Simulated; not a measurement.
## Single-point calculation, with input and output: YF2

System: YF2 (Pnnm, 6 atoms in the cell).
Method: DFT PBE, scalar-relativistic, plane waves, PAW, no spin polarisation.

The structure was built on a prototype by a generator; it need not be a known phase. It belongs to a series of runs on one base structure; here: CaCl2 type (Pnnm, No. 58). Figures and captions count atoms from 1; the log counts them from 0 in places.

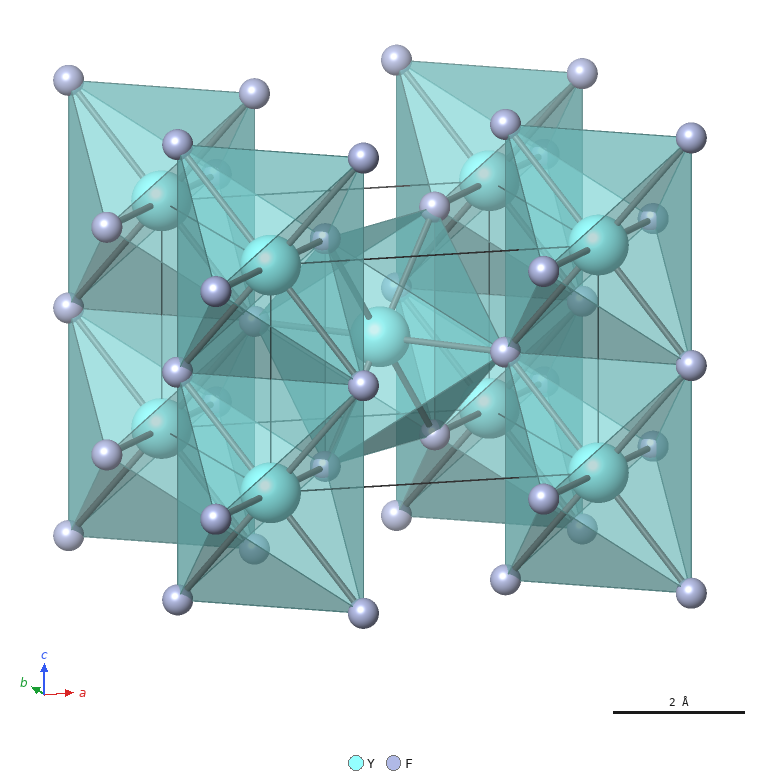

Figure 1. The structure (polyhedral view of the cell of the calculation, seen slightly off an axis; polyhedra are completed across the faces of the cell).

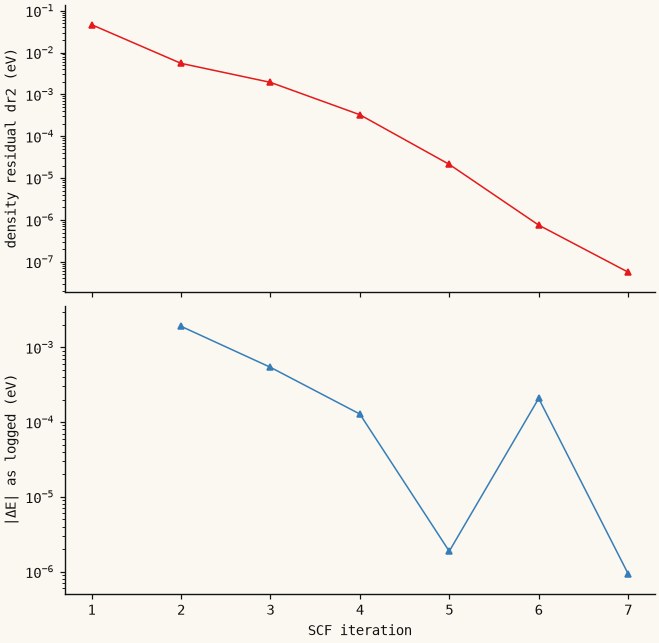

Figure 2. Convergence of the self-consistent field: density residual dr2 and size of the energy change against the SCF iteration. The residual falls at every step.

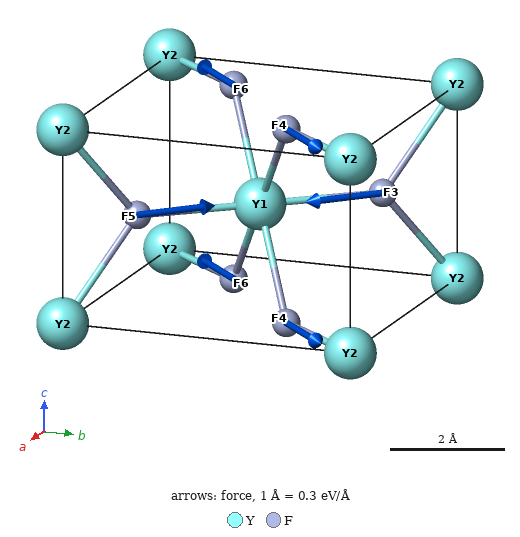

Figure 3. Forces on the atoms as blue arrows (ball-and-stick view of the cell of the calculation, seen slightly off an axis; atoms are numbered from 1 in the order of the input). The largest act on all 4 F atoms (0.45 eV/Å). The geometry is not a stationary point of this energy.

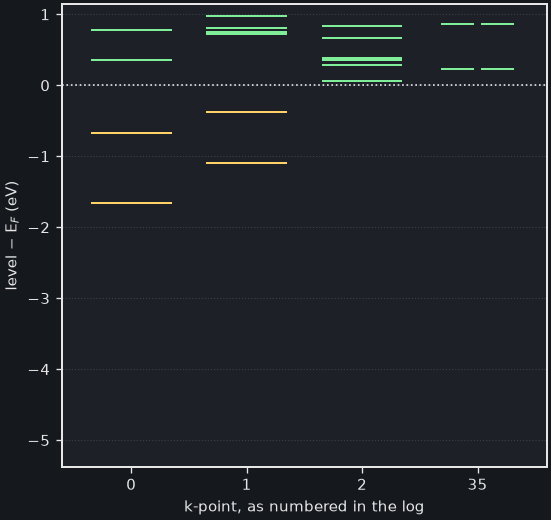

Figure 4. Kohn–Sham levels near the Fermi level (dotted) at the few k-points that the log prints; levels within 0.02 eV of each other stand side by side. The system is metallic on the full mesh.

The input and output of the run follow.

The input:
```yaml
crystal:
  lattice:
    - [5.2604348126, 0.0, 0.0]
    - [0.0, 5.4206083085, 0.0]
    - [0.0, 0.0, 3.5406772777]
  atoms:
    - { symbol: "Y", position: [0.5, 0.5, 0.5] }
    - { symbol: "Y", position: [0.0, 0.0, 0.0] }
    - { symbol: F, position: [0.225, 0.825, 0.5] }
    - { symbol: F, position: [0.725, 0.675, 0.0] }
    - { symbol: F, position: [0.775, 0.175, 0.5] }
    - { symbol: F, position: [0.275, 0.325, 0.0] }
basis:
  ecutwfc: 420
kpoints:
  mp_grid: { grid: [4, 4, 6] }
hamiltonian:
  xc: pbe
scf:
  occupations: { method: gaussian, width: 0.1 }
  lower_state_search: "off"
output:
  forces: true
  stress: true
  eigenvalues: true
```

Command:
```bash
dft run input.yaml --threads 1 --pin off --max-ram 2560MiB --backend cpu --events-out ev --progress --plain --runs-dir out
```

The program's output:
```
Engine: dft, x86_64-unknown-linux-gnu
Pseudopotentials: kind: paw
Pseudopotential: Y, paw, valence charge 11, recommended cutoff 420 eV (normal), Y.paw
Pseudopotential: F, paw, valence charge 7, recommended cutoff 420 eV (normal), F.paw
Functional definition: PBE
  parameter kappa = 0.804
  parameter beta = 0.06672455060314922
  exchange = pbe_x(kappa = kappa, mu = beta*pi^2/3)
  correlation = pbe_c(beta = beta)
Crystal: 6 atoms, lattice volume = 100.962 Å³
Basis set: ecut = 420 eV, 1945 PW (Γ), exchange–correlation on 72×80×48 points (8 copies of the dense FFT grid, shifted against one another)
Bands: 31, of which v1, the nominal top of the filled ones, is band 25 counted from 1 (24 counted from 0)
Symmetry: 8 space group operations
Space group: Pnnm (ITA 58), of the structure as read, at distance tolerance 4.7e-5 Å
k-points: 36 of 96
Non-local potential: Y, projectors of the file, l = 0: 3, l = 1: 2, l = 2: 2, l = 3: 1
Non-local potential: F, projectors of the file, l = 0: 2, l = 1: 2, l = 2: 1
PAW form: soft (Blöchl's): semilocal exchange-correlation on the pseudo side does not see the compensation charge
PAW one-centre angular grid: Y, 590 points (default); XC on 64 Gauss nodes
PAW one-centre angular grid: F, 110 points (default); XC on 64 Gauss nodes
Initial density: superposition of atomic densities (neutral atoms: chi_scale 0, normalization atom), corrected by the library's trained network
Initial wavefunctions: pseudopotential atomic-orbital guess
Functional: x = pbe(κ = 0.804, μ = 0.2195149727645171), c = pbe(β = 0.06672455060314922)
SCF iter   1: F=—  HF=-10938.787583 eV  |F-HF|=—  |Δ(HF+E_count)|=         —  Δρ=8.68e-3  dr2=4.64e-2  ethr=1.77e-3  ⟨swp⟩=5.0  Hψ=4525  notcnv=0
preconditioner: auto → LDOS  [metal: Δε(μ)=0.008 eV  Ē_g=9.215 eV  σ=0.100 eV  W_gap=0.04  n_scr=22 (ndim 8)  ℏωp=18.8 eV  f_vac=0.052  D(μ)=6.69/eV (n_scr^D=66)  β→1.0]
SCF iter   2: F=—  HF=-10938.785672 eV  |F-HF|=—  |Δ(HF+E_count)|=   1.91e-3  Δρ=2.58e-3  dr2=5.52e-3  ethr=9.28e-5  ⟨swp⟩=2.2  Hψ=1999  notcnv=0  defer=2
SCF iter   3: F=—  HF=-10938.786212 eV  |F-HF|=—  |Δ(HF+E_count)|=   5.40e-4  Δρ=1.29e-3  dr2=1.94e-3  ethr=1.10e-5  ⟨swp⟩=2.2  Hψ=1937  notcnv=0  defer=2
SCF iter   4: F=—  HF=-10938.786341 eV  |F-HF|=—  |Δ(HF+E_count)|=   1.28e-4  Δρ=5.61e-4  dr2=3.27e-4  ethr=3.87e-6  ⟨swp⟩=2.2  Hψ=1747  notcnv=0  defer=2
SCF iter   5: F=—  HF=-10938.786339 eV  |F-HF|=—  |Δ(HF+E_count)|=   1.87e-6  Δρ=1.47e-4  dr2=2.13e-5  ethr=6.53e-7  ⟨swp⟩=2.3  Hψ=1816  notcnv=0  defer=2
SCF iter   6: F=—  HF=-10938.786546 eV  |F-HF|=—  |Δ(HF+E_count)|=   2.07e-4  Δρ=3.28e-5  dr2=7.54e-7  ethr=4.26e-8  ⟨swp⟩=2.2  Hψ=1851  notcnv=0  defer=2
SCF iter   7: F=-10938.786547 eV  HF=-10938.786547 eV  |F-HF|=1.20e-8  |Δ(HF+E_count)|=   9.35e-7  Δρ=1.05e-5  dr2=5.67e-8  ethr=2.00e-10  ⟨swp⟩=8.4  Hψ=4971  notcnv=0
SCF 1 converged in 7 iterations: F = -10938.786547 eV  dr2 = 5.67e-8
  greatest PAW one-centre occupation: 0.993 electrons in one spin orbital (limit 2), on the Y atom at site 1 (counted from 0), in its partial waves of l = 0
SCF converged after 7 iterations
Free energy (F): -10938.786547 eV
Harris-Foulkes:  -10938.786547 eV  (|F-HF|=1.20e-8)
Internal energy: -10938.752242 eV  (E = F + TS)
E sigma→0 (E₀):  -10938.769394 eV
Entropy (-TS):   -0.034305 eV (-5.717 meV/atom)
Fermi energy:    10.389438 eV
--- Per-component energies (eV) ---
  E_band       = -396.707598
  E_kinetic    = 1441.234401
  E_local      = -3789.182690  (includes V_loc(G=0)·N_el)
  E_nonlocal   = 393.110177
  E_hartree    = 1369.242189
  E_xc         = -667.818377
  E_vxc        = -809.787496  (∫ρ·V_xc dr)
  E_paw        = -6452.790708  (= ΣΔE_a)
  E_vpaw       = -370.584848  (= ΣTr[D̂ρ^β])
  E_aug_tail   = 0.008236  (compensation charges beyond the density's cutoff)
  E_ewald      = -3232.555469
  E_smearing   = -0.034305  (= −TS)
  E_closure    = -0.000000  (closes the sum)
  Σ components = -10938.786547   (vs F -10938.786547, Δ=0.00e0)
--- Forces (eV/Å), atoms counted from 1 ---
  atom   1  Y      0.00000000     0.00000000     0.00000000
  atom   2  Y      0.00000000     0.00000000     0.00000000
  atom   3  F      0.32138000    -0.31959611     0.00000000
  atom   4  F      0.32138000     0.31959611     0.00000000
  atom   5  F     -0.32138000     0.31959611     0.00000000
  atom   6  F     -0.32138000    -0.31959611     0.00000000
  max |Σ_I F_I| component: 5.55e-17 eV/Å
--- Stress (GPa, compression-positive) ---
        2.137212       0.000000       0.000000
        0.000000       1.461853       0.000000
        0.000000       0.000000       4.625372
  P = ⅓ Tr σ = 2.7415 GPa (27.415 kbar)
--- Band table (eV; the first three rows and the last of 36) ---
  k-point 0: bands = ["-34.6725", "-34.6442", "-17.6586", "-17.6347", "-17.0591", "-17.0011", "-14.7646", "-14.7262", "-14.5521", "-14.4894", "-13.7653", "-13.7642", "0.1566", "0.2488", "0.7864", "1.0425", "1.0735", "1.5697", "1.6973", "1.7163", "1.9434", "2.0655", "2.0694", "2.3063", "8.7350", "9.7133", "10.7414", "11.1762", "11.6719", "11.8010", "12.0587"]
  k-point 1: bands = ["-34.6617", "-34.6372", "-17.5863", "-17.5649", "-17.2126", "-17.1664", "-14.7442", "-14.7104", "-14.4251", "-14.3723", "-13.8922", "-13.8909", "0.3507", "0.3898", "0.9100", "0.9891", "1.0568", "1.4857", "1.6836", "1.7234", "1.7891", "1.9985", "2.0118", "2.2388", "9.2972", "10.0168", "11.1124", "11.1456", "11.2026", "11.3716", "11.5804"]
  k-point 2: bands = ["-34.6387", "-34.6245", "-17.4833", "-17.4598", "-17.4267", "-17.4133", "-14.6865", "-14.6653", "-14.2046", "-14.1745", "-14.1723", "-14.1720", "0.6569", "0.7431", "1.0478", "1.0810", "1.1511", "1.2412", "1.2502", "1.6395", "1.7420", "1.9593", "2.0224", "2.0395", "10.4542", "10.6815", "10.7471", "10.7753", "11.0589", "11.2289", "12.3768"]
  k-point 35: bands = ["-34.6225", "-34.6225", "-17.5850", "-17.5850", "-17.3557", "-17.3557", "-14.6281", "-14.6281", "-14.3390", "-14.3390", "-14.0952", "-14.0952", "0.8123", "0.8123", "0.9579", "0.9579", "1.0774", "1.0774", "1.4298", "1.4298", "2.0018", "2.0018", "2.1042", "2.1042", "10.6182", "10.6182", "11.2601", "11.2601", "11.9677", "11.9677", "12.5991"]
```

Results in brief:

| quantity | value |
| --- | --- |
| outcome | converged |
| space group (tolerance 0.01 Å) | Pnnm (58) |
| electrons treated | 50 |
| free energy | −10938.7865 eV |
| Fermi energy | 10.389 eV |
| gap on the k-point mesh | none (metallic) |
| pressure | 2.74 GPa |
| largest force (length of the vector) | 0.453 eV/Å |
| hardware | 1 thread of Intel Xeon (Granite Rapids), 192 GiB of memory available, shared host |
| wall time | 2.7 s |
| peak memory | 0.41 GiB |
